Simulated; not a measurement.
# Electron bands of 1T-MnSTe bilayer by spin

1T-MnSTe bilayer, with a = 3.610 Å in the plane. Computed with PBE+U (a plane-wave cutoff of 420 eV and 18 × 18 × 1 k-points). The cell of 6 atoms carries a moment of 7.20 μB. Zero is the Fermi level, the same for both spins.

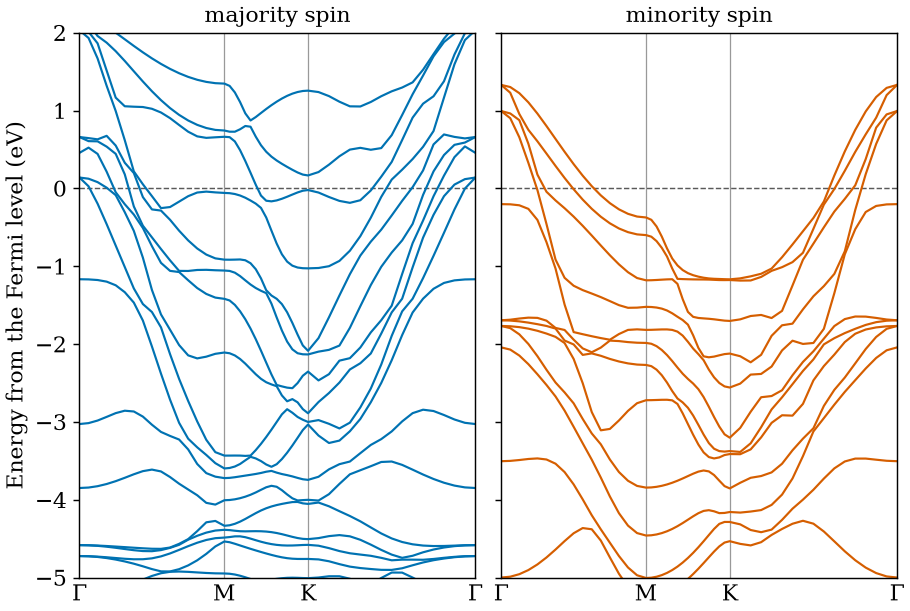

Seven majority bands cross the Fermi level. Four minority bands cross the Fermi level. The bands are those of this one magnetic state; whether another order of the moments lies lower isn't tested here. Spin–orbit coupling is left out.

Run time: 1.9 min on 4 threads of Arm Neoverse V1, shared host (SCF, bands and DOS, PBE+U-D3(BJ), spin-polarised, MnTeS, 6 atoms, k-mesh 18×18×1, cutoff 420 eV).
